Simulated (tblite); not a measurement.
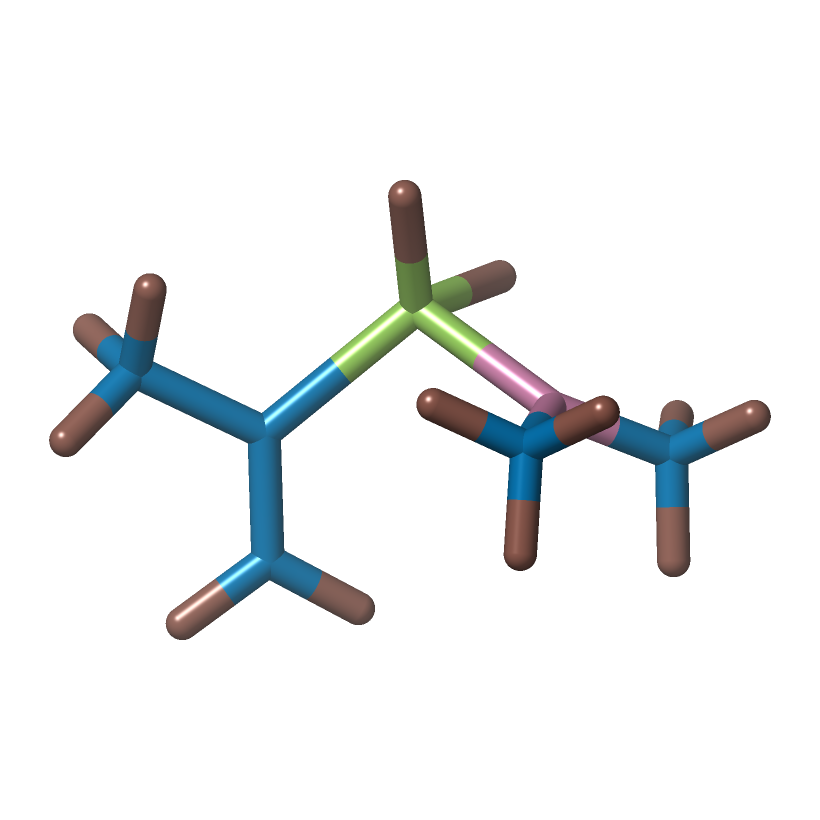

The picture shows a molecular structure as a stick model. Colours: carbon blue, aluminium green, oxygen pink, hydrogen brown.

The geometry was computed by an optimisation with GFN2-xTB. A GFN2-xTB frequency run at this geometry shows a minimum.

Give the formula.

Answer. C5H13AlO, 20 atoms: 5 carbon, 13 hydrogen, 1 aluminium and 1 oxygen.

Give the symmetry (Schoenflies symbol).

Answer. C1.

Count the bonded pairs by element.

Answer. 11 C–H, 2 C–C, 2 C–O, 2 Al–H, 1 C–Al, 1 Al–O.

The GFN2-xTB harmonic vibrations run behind this (20 atoms in its input) needed 0.79 s on one thread of Arm Neoverse V1, with a peak memory of 0.17 GiB. The host was shared with other jobs.
